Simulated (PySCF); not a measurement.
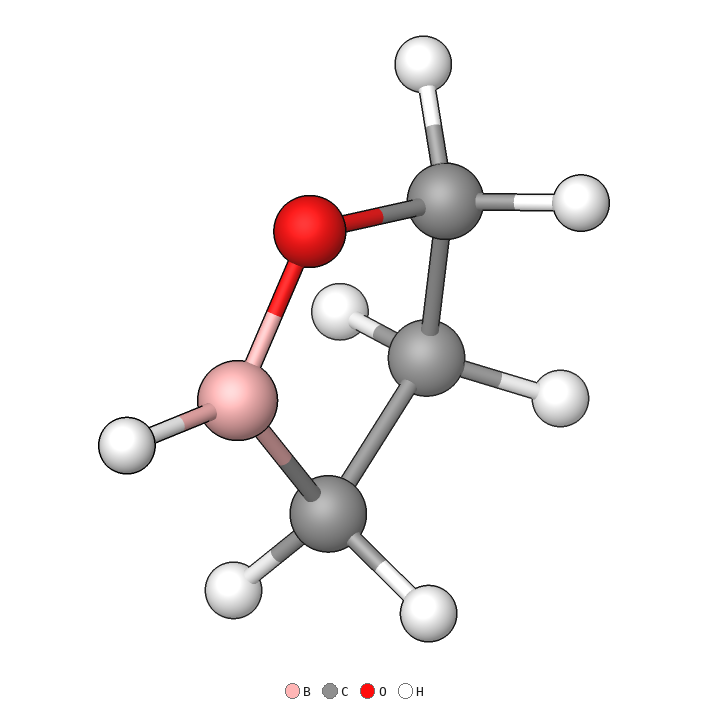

Computed geometry: GFN2-xTB optimisation. No frequency run is at hand to confirm it as a minimum. Method: ωB97X-D/def2-SVPD, gas phase (PySCF 2.14.0). Excitations: vertical, linear response.

Computed properties:

The species is C3H7BO (`B1CCCO1`).
- dipole moment: 1.75 D
- HOMO energy (Kohn–Sham orbital): −10.39 eV
- LUMO energy (Kohn–Sham orbital): 1.97 eV
- HOMO–LUMO gap: 12.36 eV
- mean static polarisability: 49.8 bohr³
- lowest vertical singlet excitation: 6.90 eV
- its oscillator strength: 0.000
- brightest of the 8 lowest singlets: 8.10 eV
- its oscillator strength: 0.07

The geometry is semi-empirical. Around B such bond lengths and angles can be off by a tenth of an ångström or more and by several degrees, and values that hang on the shape move with them.

Cost: the TDDFT wB97X-D/def2-SVPD run behind this (12 atoms in its input) took 32 s (wall time) on one thread of Arm Neoverse N1, with a peak memory of 0.67 GiB. The host was shared with other jobs.
